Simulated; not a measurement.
# Surface bands of Ge(111)-(1x1)-In, top site, H below

Wanted: the surface levels of Ge(111)-(1x1)-In, top site, H below, and its levels against the vacuum.

Method: plane-wave DFT, LDA, built-in PAW, in the first sound run; inputs show where later runs differ.

### 1. The structure

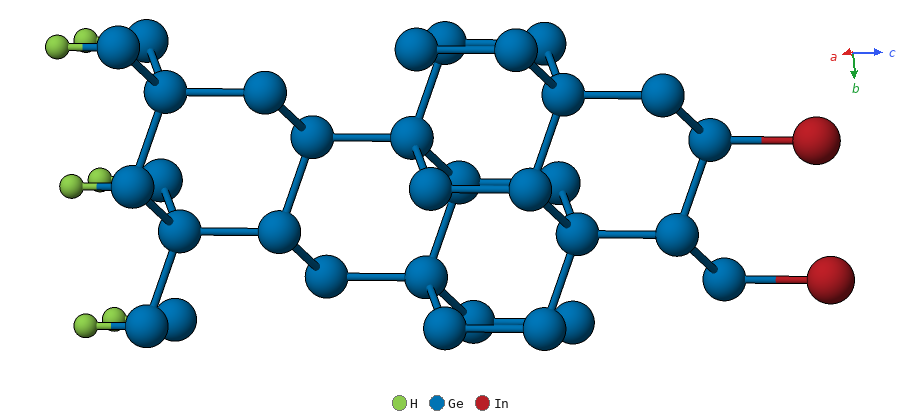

The starting structure, seen from the side, with the c axis across the page (hydrogen green, germanium blue, indium red). 1×2×1 cells are drawn. Some periodic images of atoms are drawn too.

The cell holds 12 atoms: 1 H, 10 Ge and 1 In. Cell: a = 4.002 Å, b = 4.002 Å, c = 36.008 Å, α = 90.0°, β = 90.0°, γ = 120.0°. Vacuum lies along c.

### 2. Relaxing the slab

The structure is relaxed first, because levels and dipoles at a surface follow the positions of the outer atoms.

File input.yaml:

```yaml
crystal:
  lattice:
    - [4.00222438, 0.0, 0.0]
    - [-2.00111219, 3.46602799, 0.0]
    - [0.0, 0.0, 36.0081607254]
  atoms:
    - { symbol: H, position: [0.0, 0.0, 0.2499433411] }
    - { symbol: Ge, position: [0.0, 0.0, 0.2916005647] }
    - { symbol: Ge, position: [0.66666667, 0.33333333, 0.3142884947] }
    - { symbol: Ge, position: [0.66666667, 0.33333333, 0.3823522848] }
    - { symbol: Ge, position: [0.33333333, 0.66666667, 0.4050402148] }
    - { symbol: Ge, position: [0.33333333, 0.66666667, 0.4731040049] }
    - { symbol: Ge, position: [0.0, 0.0, 0.4957919349] }
    - { symbol: Ge, position: [0.0, 0.0, 0.563855725] }
    - { symbol: Ge, position: [0.66666667, 0.33333333, 0.586543655] }
    - { symbol: Ge, position: [0.66666667, 0.33333333, 0.6546074451] }
    - { symbol: Ge, position: [0.33333333, 0.66666667, 0.6772953751] }
    - { symbol: In, position: [0.33333333, 0.66666667, 0.7500566589] }
kpoints:
  mp_grid: { grid: [12, 12, 1] }
hamiltonian:
  xc: lda
scf:
  occupations: { method: fermi_dirac, width: 0.1 }
  convergence: { dr2_threshold: 1.0e-08 }
efield:
  axis: 3
  dipole_correction: true
  ramp_position: 0.97
  ramp_width: 0.06
relax:
  f_tol: 0.01
  max_steps: 60
  constraints: [{ sites: [1, 2, 3, 4] }]
output:
  write_potential: true
  write_density: true
  volumetric_format: npy
```

Run with:

```console
$ dft run input.yaml --threads 4 --pin off --max-ram 12288MiB --backend cpu --events-out ev --progress --plain --runs-dir out
```

Numbers of over 12 decimals in the logs are rounded to 6 here.

What it wrote:

```text
Engine: dft, x86_64-unknown-linux-gnu
Pseudopotentials: kind: paw
Pseudopotential: H, paw, valence charge 1, recommended cutoff 420 eV (normal), H.paw
Pseudopotential: Ge, paw, valence charge 14, recommended cutoff 420 eV (normal), Ge.paw
Pseudopotential: In, paw, valence charge 13, recommended cutoff 420 eV (normal), In.paw
Functional definition: SPW92
  exchange = slater_x
  correlation = pw_c
Crystal: 12 atoms, lattice volume = 499.499 Å³
Basis set: ecut = 420 eV, 9841 PW (Γ)
Bands: 93, of which v1, the nominal top of the filled ones, is band 77 counted from 1 (76 counted from 0)
Symmetry: 6 space group operations
Space group: P3m1 (ITA 156), of the structure as read, at distance tolerance 7.9e-5 Å
k-points: 19 of 144 (time reversal used)
Non-local potential: H, projectors of the file, l = 0: 2, l = 1: 1
Non-local potential: Ge, projectors of the file, l = 0: 2, l = 1: 2, l = 2: 3, l = 3: 1
Non-local potential: In, projectors of the file, l = 0: 2, l = 1: 2, l = 2: 2, l = 3: 2
PAW form: soft (Blöchl's): semilocal exchange-correlation on the pseudo side does not see the compensation charge
PAW frozen core: Ge, regenerated for the run's functional, and the local potential with it (the file was generated under x = pbe(κ = 0.804, μ = 0.219515), c = pbe(β = 0.066725))
PAW frozen core: In, regenerated for the run's functional, and the local potential with it (the file was generated under x = pbe(κ = 0.804, μ = 0.219515), c = pbe(β = 0.066725))
PAW one-centre angular grid: H, 110 points (default); XC on 64 Gauss nodes
PAW one-centre angular grid: Ge, 590 points (default); XC on 64 Gauss nodes
PAW one-centre angular grid: In, 590 points (default); XC on 64 Gauss nodes
Initial density: superposition of atomic densities (neutral atoms: chi_scale 0, normalization atom), corrected by the library's trained network
Initial wavefunctions: pseudopotential atomic-orbital guess
Functional: x = slater, c = lda
SCF iter   1: F=—  HF=-47628.282232 eV  |F-HF|=—  |Δ(HF+E_count)|=         —  Δρ=4.50e-3  dr2=1.53e-1  ethr=1.77e-3  p=-0.037 e·Å  D=-1.35e-2 V/Å  ΔV_dip=0.49 eV  dr2_dipole=3.15e-3  V_vac-E_F(+/−)=5.17/4.68 eV  ⟨swp⟩=6.4  Hψ=6479  notcnv=0  defer=18
efield: sawtooth ramp at fractional position 0.9700 (set: `efield.ramp_position`, or a place that a band, a saddle search or an elastic batch's reference lends), width 0.0600; the density the first Hamiltonian is built on has a dipole p = -0.037 e·Å; the dipole correction subtracts the counter field D = -1.35e-2 V/Å, which shifts the + side's vacuum level by +0.49 eV against the − side's; the planar-averaged density in the ramp window peaks in size at 2.8e-5 e/Å³
preconditioner: auto → LDOS  [metal: Δε(μ)=0.007 eV  Ē_g=21.564 eV  σ=0.100 eV  W_gap=0.02  n_scr=114 (ndim 8)  ℏωp=20.6 eV  f_vac=0.448  D(μ)=2.85/eV (n_scr^D=10)  β→1.0]
SCF iter   2: F=—  HF=-47628.257531 eV  |F-HF|=—  |Δ(HF+E_count)|=   2.47e-2  Δρ=1.92e-3  dr2=4.39e-2  ethr=9.95e-5  p=-0.062 e·Å  D=-2.24e-2 V/Å  ΔV_dip=0.81 eV  dr2_dipole=1.03e-3  V_vac-E_F(+/−)=5.04/4.23 eV  ⟨swp⟩=3.0  Hψ=3784  notcnv=0  defer=55
SCF iter   3: F=—  HF=-47628.248741 eV  |F-HF|=—  |Δ(HF+E_count)|=   8.79e-3  Δρ=8.51e-4  dr2=1.95e-2  ethr=2.85e-5  p=-0.036 e·Å  D=-1.32e-2 V/Å  ΔV_dip=0.47 eV  dr2_dipole=7.74e-6  V_vac-E_F(+/−)=5.01/4.54 eV  ⟨swp⟩=2.1  Hψ=3401  notcnv=0  defer=55
SCF iter   4: F=—  HF=-47628.245329 eV  |F-HF|=—  |Δ(HF+E_count)|=   3.41e-3  Δρ=3.64e-4  dr2=4.39e-3  ethr=1.26e-5  p=-0.046 e·Å  D=-1.68e-2 V/Å  ΔV_dip=0.61 eV  dr2_dipole=7.41e-4  V_vac-E_F(+/−)=4.98/4.38 eV  ⟨swp⟩=2.0  Hψ=1987  notcnv=0  defer=55
SCF iter   5: F=—  HF=-47628.244644 eV  |F-HF|=—  |Δ(HF+E_count)|=   6.86e-4  Δρ=1.48e-4  dr2=1.17e-3  ethr=2.85e-6  p=-0.042 e·Å  D=-1.54e-2 V/Å  ΔV_dip=0.55 eV  dr2_dipole=1.52e-4  V_vac-E_F(+/−)=4.96/4.41 eV  ⟨swp⟩=2.0  Hψ=2017  notcnv=0  defer=55
SCF iter   6: F=—  HF=-47628.244527 eV  |F-HF|=—  |Δ(HF+E_count)|=   1.16e-4  Δρ=8.09e-5  dr2=2.46e-4  ethr=7.58e-7  p=-0.042 e·Å  D=-1.53e-2 V/Å  ΔV_dip=0.55 eV  dr2_dipole=8.83e-5  V_vac-E_F(+/−)=4.94/4.39 eV  ⟨swp⟩=2.1  Hψ=1996  notcnv=0  defer=55
SCF iter   7: F=—  HF=-47628.244487 eV  |F-HF|=—  |Δ(HF+E_count)|=   4.07e-5  Δρ=2.14e-5  dr2=2.13e-5  ethr=1.60e-7  p=-0.040 e·Å  D=-1.46e-2 V/Å  ΔV_dip=0.53 eV  dr2_dipole=6.49e-6  V_vac-E_F(+/−)=4.93/4.40 eV  ⟨swp⟩=2.0  Hψ=2017  notcnv=0  defer=55
SCF iter   8: F=—  HF=-47628.244489 eV  |F-HF|=—  |Δ(HF+E_count)|=   2.26e-6  Δρ=1.04e-5  dr2=2.67e-6  ethr=1.38e-8  p=-0.040 e·Å  D=-1.45e-2 V/Å  ΔV_dip=0.52 eV  dr2_dipole=1.19e-6  V_vac-E_F(+/−)=4.93/4.40 eV  ⟨swp⟩=2.1  Hψ=2241  notcnv=0  defer=54
SCF iter   9: F=—  HF=-47628.244630 eV  |F-HF|=—  |Δ(HF+E_count)|=   1.40e-4  Δρ=3.68e-6  dr2=1.82e-7  ethr=1.74e-9  p=-0.040 e·Å  D=-1.45e-2 V/Å  ΔV_dip=0.52 eV  dr2_dipole=3.24e-8  V_vac-E_F(+/−)=4.93/4.40 eV  ⟨swp⟩=2.0  Hψ=2151  notcnv=0  defer=45
SCF iter  10: F=—  HF=-47628.244630 eV  |F-HF|=—  |Δ(HF+E_count)|=   1.97e-9  Δρ=1.27e-6  dr2=1.69e-8  ethr=1.18e-10  p=-0.040 e·Å  D=-1.45e-2 V/Å  ΔV_dip=0.52 eV  dr2_dipole=2.56e-9  V_vac-E_F(+/−)=4.93/4.40 eV  ⟨swp⟩=2.0  Hψ=2596  notcnv=0  defer=45
SCF iter  11: F=-47628.244630 eV  HF=-47628.244630 eV  |F-HF|=1.52e-9  |Δ(HF+E_count)|=  8.15e-10  Δρ=4.50e-7  dr2=2.16e-9  ethr=6.49e-12  p=-0.040 e·Å  D=-1.45e-2 V/Å  ΔV_dip=0.52 eV  dr2_dipole=7.17e-11  V_vac-E_F(+/−)=4.93/4.40 eV  ⟨swp⟩=8.0  Hψ=9993  notcnv=0
SCF 1 converged in 11 iterations: F = -47628.244630 eV  dr2 = 2.16e-9
  greatest PAW one-centre occupation: 0.998 electrons in one spin orbital (limit 2), on the Ge atom at site 8 (counted from 0), in its partial waves of l = 2
relax step   1: F+E_penalty+E_count = -47628.24462959 eV  Δ(F+E_penalty+E_count) = +0.000e0 eV  max|allowed force component| = 7.852e-1 eV/Å  Δτ_max = 0.0000 Å  (11 SCF iters, accepted)
Initial density: handed on by an earlier stage of this run
Initial wavefunctions: those handed on with the density
iter 1 solved again at ethr=1.85e-5 eV; its pass at ethr=3.10e-3 eV (dr2=2.85e-2 eV) is discarded
SCF iter   1: F=—  HF=-47628.291285 eV  |F-HF|=—  |Δ(HF+E_count)|=         —  Δρ=1.95e-3  dr2=3.18e-2  ethr=1.85e-5  p=-0.040 e·Å  D=-1.45e-2 V/Å  ΔV_dip=0.52 eV  dr2_dipole=9.56e-3  V_vac-E_F(+/−)=4.92/4.40 eV  ⟨swp⟩=2.1  Hψ=5070  notcnv=0  defer=54
[...]
SCF iter   8: F=—  HF=-47628.291755 eV  |F-HF|=—  |Δ(HF+E_count)|=   1.78e-8  Δρ=1.07e-6  dr2=3.04e-8  ethr=1.02e-10  p=-0.025 e·Å  D=-9.21e-3 V/Å  ΔV_dip=0.33 eV  dr2_dipole=9.76e-11  V_vac-E_F(+/−)=4.83/4.50 eV  ⟨swp⟩=2.1  Hψ=2691  notcnv=0  defer=54
SCF iter   9: F=-47628.291755 eV  HF=-47628.291755 eV  |F-HF|=7.57e-10  |Δ(HF+E_count)|=   3.47e-9  Δρ=3.34e-7  dr2=1.46e-9  ethr=6.49e-12  p=-0.025 e·Å  D=-9.21e-3 V/Å  ΔV_dip=0.33 eV  dr2_dipole=3.21e-11  V_vac-E_F(+/−)=4.83/4.50 eV  ⟨swp⟩=8.0  Hψ=9603  notcnv=0
SCF 3 converged in 9 iterations: F = -47628.291755 eV  dr2 = 1.46e-9
relax step   3: F+E_penalty+E_count = -47628.29175503 eV  Δ(F+E_penalty+E_count) = -4.101e-3 eV  max|allowed force component| = 2.548e-2 eV/Å  Δτ_max = 0.0312 Å  (9 SCF iters, accepted)
SCF iter   1: F=—  HF=-47628.291716 eV  |F-HF|=—  |Δ(HF+E_count)|=         —  Δρ=6.97e-5  dr2=9.67e-5  ethr=5.86e-7  p=-0.025 e·Å  D=-9.21e-3 V/Å  ΔV_dip=0.33 eV  dr2_dipole=3.41e-5  V_vac-E_F(+/−)=4.83/4.50 eV  ⟨swp⟩=3.1  Hψ=2949  notcnv=0  defer=54
efield: sawtooth ramp at fractional position 0.9700 (set: `efield.ramp_position`, or a place that a band, a saddle search or an elastic batch's reference lends), width 0.0600; the density the first Hamiltonian is built on has a dipole p = -0.025 e·Å; the dipole correction subtracts the counter field D = -9.21e-3 V/Å, which shifts the + side's vacuum level by +0.33 eV against the − side's; the planar-averaged density in the ramp window peaks in size at 1.6e-5 e/Å³
preconditioner: auto → LDOS  [metal: Δε(μ)=0.076 eV  Ē_g=21.554 eV  σ=0.100 eV  W_gap=0.18  n_scr=114 (ndim 8)  ℏωp=20.6 eV  f_vac=0.445  D(μ)=3.01/eV (n_scr^D=10)  β→1.0]
SCF iter   2: F=—  HF=-47628.291711 eV  |F-HF|=—  |Δ(HF+E_count)|=   5.04e-6  Δρ=3.09e-5  dr2=2.34e-5  ethr=6.28e-8  p=-0.025 e·Å  D=-9.05e-3 V/Å  ΔV_dip=0.33 eV  dr2_dipole=4.86e-6  V_vac-E_F(+/−)=4.82/4.50 eV  ⟨swp⟩=2.0  Hψ=2520  notcnv=0  defer=54
SCF iter   3: F=—  HF=-47628.291710 eV  |F-HF|=—  |Δ(HF+E_count)|=   7.29e-7  Δρ=2.80e-5  dr2=8.93e-6  ethr=1.52e-8  p=-0.025 e·Å  D=-9.05e-3 V/Å  ΔV_dip=0.33 eV  dr2_dipole=6.76e-7  V_vac-E_F(+/−)=4.82/4.50 eV  ⟨swp⟩=2.0  Hψ=2236  notcnv=0  defer=54
SCF iter   4: F=—  HF=-47628.291855 eV  |F-HF|=—  |Δ(HF+E_count)|=   1.44e-4  Δρ=4.99e-6  dr2=8.49e-7  ethr=5.80e-9  p=-0.025 e·Å  D=-9.02e-3 V/Å  ΔV_dip=0.32 eV  dr2_dipole=1.89e-7  V_vac-E_F(+/−)=4.82/4.50 eV  ⟨swp⟩=2.0  Hψ=2241  notcnv=0  defer=54
SCF iter   5: F=—  HF=-47628.291855 eV  |F-HF|=—  |Δ(HF+E_count)|=   6.62e-8  Δρ=2.80e-6  dr2=1.96e-7  ethr=5.51e-10  p=-0.025 e·Å  D=-9.00e-3 V/Å  ΔV_dip=0.32 eV  dr2_dipole=1.25e-8  V_vac-E_F(+/−)=4.82/4.50 eV  ⟨swp⟩=2.0  Hψ=2016  notcnv=0  defer=54
SCF iter   6: F=—  HF=-47628.291855 eV  |F-HF|=—  |Δ(HF+E_count)|=   2.99e-8  Δρ=1.07e-6  dr2=2.15e-8  ethr=1.27e-10  p=-0.025 e·Å  D=-9.01e-3 V/Å  ΔV_dip=0.32 eV  dr2_dipole=2.75e-9  V_vac-E_F(+/−)=4.82/4.50 eV  ⟨swp⟩=2.0  Hψ=2003  notcnv=0  defer=54
SCF iter   7: F=-47628.291855 eV  HF=-47628.291855 eV  |F-HF|=4.25e-9  |Δ(HF+E_count)|=   2.34e-9  Δρ=5.33e-7  dr2=5.97e-9  ethr=6.49e-12  p=-0.025 e·Å  D=-9.00e-3 V/Å  ΔV_dip=0.32 eV  dr2_dipole=7.18e-11  V_vac-E_F(+/−)=4.82/4.50 eV  ⟨swp⟩=8.0  Hψ=9460  notcnv=0
SCF 4 converged in 7 iterations: F = -47628.291855 eV  dr2 = 5.97e-9
relax step   4: F+E_penalty+E_count = -47628.29185466 eV  Δ(F+E_penalty+E_count) = -9.963e-5 eV  max|allowed force component| = 2.531e-3 eV/Å  Δτ_max = 0.0058 Å  (7 SCF iters, accepted)
NSCF: frozen V_eff on 19 k-points
the band table was solved once a step of the walk had ended and its energy, with any forces and stress, was formed, with the checks that follow a solve (8015 applications of the Hamiltonian). They found nothing against the state; the energy, forces and stress were not computed again (output.eigenvalues in the input reference)
WARN: The output density's exchange-correlation potential varies sharply where the density is thin. Do not read a vacuum level from v_tot or v_xc, or from such a field of the output density. On a cell that repeats whose density bears no net charge and no dipole along the vacuum's axis use v_es (v_loc + v_h of the components); under efield.dipole_correction with no amplitude use v_es + v_field, which holds any externa [...]
SCF converged after 7 iterations
Free energy (F): -47628.291855 eV
Harris-Foulkes:  -47628.291855 eV  (|F-HF|=4.25e-9)
Internal energy: -47628.191443 eV  (E = F + TS)
E sigma→0 (E₀):  -47628.241649 eV
Entropy (-TS):   -0.100412 eV (-8.368 meV/atom)
Fermi energy:    1.877910 eV
Dipole field:    D = -0.009009 V/Å  (p = -0.024869 e·Å, saw-weighted, corrected)
Work function:   Φ+ = 4.8213 eV   Φ− = 4.4969 eV
Levels:          The Fermi level and band energies are counted from a zero that moves with the ramp; work functions are not
--- Per-component energies (eV) ---
  E_band       = -2528.391566
  E_kinetic    = 1371.327470
  E_local      = -256681.269416  (includes V_loc(G=0)·N_el)
  E_nonlocal   = 4586.072782
  E_hartree    = 126212.074512
  E_xc         = -972.799988
  E_vxc        = -761.519870  (∫ρ·V_xc dr)
  E_paw        = -23424.944288  (= ΣΔE_a)
  E_vpaw       = -3467.382344  (= ΣTr[D̂ρ^β])
  E_aug_tail   = 0.001893  (compensation charges beyond the density's cutoff)
  E_efield     = 0.000112  (sawtooth field / dipole correction)
  E_vefield    = 0.245440  (∫n·V_field dr)
  E_ewald      = 101261.977683
  E_core_change = 19.367799  (= ΣΔE_core)
  E_smearing   = -0.100412  (= −TS)
  E_closure    = -0.000000  (closes the sum)
  Σ components = -47628.291855   (vs F -47628.291855, Δ=0.00e0)
--- Forces (eV/Å), atoms counted from 1 ---
  atom   1  H      0.00000000    -0.00000000     0.00162680
  atom   2  Ge     0.00000000     0.00000000     0.35047165
  atom   3  Ge     0.00000000    -0.00000000    -0.12393239
  atom   4  Ge    -0.00000000     0.00000000    -0.14436921
  atom   5  Ge    -0.00000000    -0.00000000    -0.08589202
  atom   6  Ge     0.00000000     0.00000000     0.00042833
  atom   7  Ge     0.00000000    -0.00000000    -0.00170269
  atom   8  Ge     0.00000000     0.00000000     0.00064173
  atom   9  Ge     0.00000000    -0.00000000     0.00066503
  atom  10  Ge     0.00000000     0.00000000     0.00123732
  atom  11  Ge     0.00000000    -0.00000000    -0.00253073
  atom  12  In     0.00000000     0.00000000     0.00219738
  max |Σ_I F_I| component: 1.16e-3 eV/Å
--- Band table (eV; the first three rows and the last of 19) ---
  k-point 0: bands = [... 73 lower, 1.7694, 1.7694, 2.0802, 2.0802, 2.1974, 2.4669, 2.5910, 2.8104, ... 12 higher]
  k-point 1: bands = [... 73 lower, 1.2890, 1.6343, 1.8697, 1.9516, 2.9627, 3.2141, 3.3276, 3.5031, ... 12 higher]
  k-point 2: bands = [... 73 lower, 0.8831, 1.2985, 1.6278, 1.7240, 3.4143, 3.6541, 3.7528, 3.8902, ... 12 higher]
  k-point 18: bands = [... 73 lower, -0.4985, -0.3936, -0.3177, 1.7745, 2.3743, 2.3911, 4.0098, 4.0110, ... 12 higher]
--- Relaxed structure (4 steps of the walk, 4 accepted, 0 SCFs on fresh bases) ---
  F+E_penalty+E_count = -47628.29185466 eV   max|allowed force component| = 2.531e-3 eV/Å
  atoms:
    - { symbol: H, position: [-1.1521989784531551e-18, -5.162064297757259e-19, 0.248601] }
    - { symbol: Ge, position: [0.0, 0.0, 0.2916005647] }
    - { symbol: Ge, position: [0.666667, 0.333333, 0.3142884947] }
    - { symbol: Ge, position: [0.666667, 0.333333, 0.3823522848] }
    - { symbol: Ge, position: [0.333333, 0.666667, 0.4050402148] }
    - { symbol: Ge, position: [0.333333, 0.666667, 0.472624] }
    - { symbol: Ge, position: [-5.761117930791879e-19, -2.5810872724115345e-19, 0.495121] }
    - { symbol: Ge, position: [-8.69763400614876e-19, -3.8967007277142467e-19, 0.562842] }
    - { symbol: Ge, position: [0.666667, 0.333333, 0.585306] }
    - { symbol: Ge, position: [0.666667, 0.333333, 0.653072] }
    - { symbol: Ge, position: [0.333333, 0.666667, 0.675928] }
    - { symbol: In, position: [0.333333, 0.666667, 0.751758] }
```

Elapsed: 99 s, on 4 threads of Intel Xeon Platinum 8259CL at 2.50GHz (Skylake/Cascade Lake), shared host; peak memory 1.6 GiB; 6.3 min of CPU time.

Step by step:

```tsv
step	energy less that of the first step (eV)	largest force component (eV/Å)
1	0.0000	0.7852
2	-0.0430	0.2128
3	-0.0471	0.0255
4	-0.0472	0.0025
```

The run keeps the 6 symmetry operations that it works with, so distortions that break them were not tested.

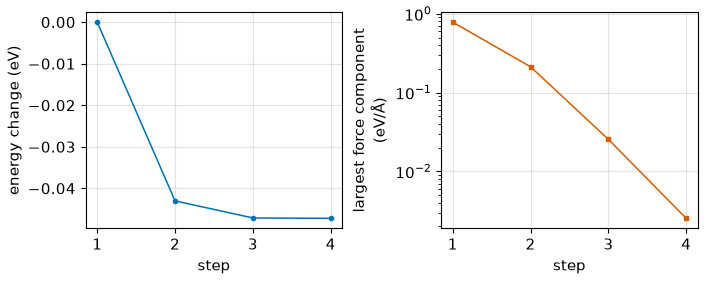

Energy and largest force along the relaxation.

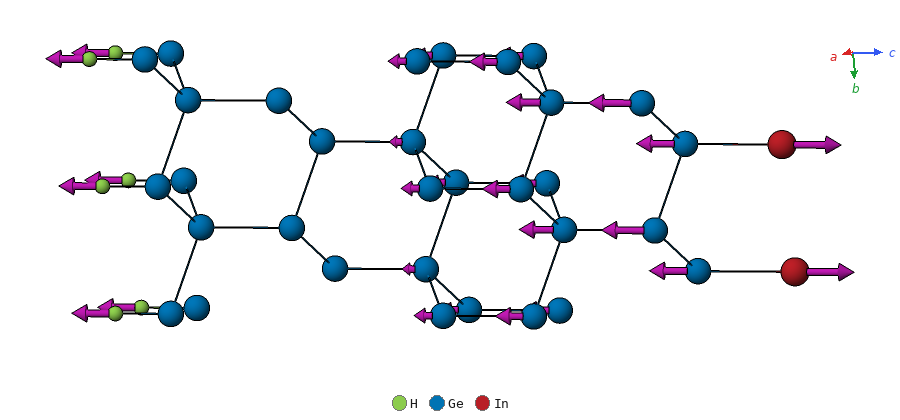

Displacements in the relaxation, exaggerated; the longest in the cell stands for 0.06 Å. 1×2×1 cells are drawn. Some periodic images of atoms are drawn too.

The atoms that moved most (Å):

```tsv
atom	dx	dy	dz	length
In12	0.000	0.000	0.061	0.061
Ge10	0.000	0.000	-0.055	0.055
Ge11	0.000	0.000	-0.049	0.049
H1	0.000	0.000	-0.048	0.048
Ge9	0.000	0.000	-0.045	0.045
Ge8	0.000	0.000	-0.036	0.036
Ge7	0.000	0.000	-0.024	0.024
Ge6	0.000	0.000	-0.017	0.017
```

This step gave:

```
energy at zero smearing        : -47628.2416 eV
work function, upper face      : 4.821 eV
work function, lower face      : 4.497 eV
dipole along the normal        : -0.02487 e·Å
step between the vacuum levels : 0.3244 eV
```

The relaxation took 4 steps and lowered the energy by 0.047 eV; the largest force on the free atoms ends at 0.0025 eV/Å.

The work function of the upper face is 4.82 eV.

[end of part 1 of 3]

[Logs are printed without paths, hosts, clocks, repeated set-up lines and the standing remarks that a program may print on its own settings, such as how far it seeks lower states.]

[Hosts, paths, dates, database ids (printed as entryN), source tags and the programs' standing remarks are cut or masked in the printed files.]

[Maps of the electrostatic potential energy from the program leave out the sawtooth potential of an applied field or a dipole correction, so their vacuum need not be flat; planar profiles and work functions include it.]
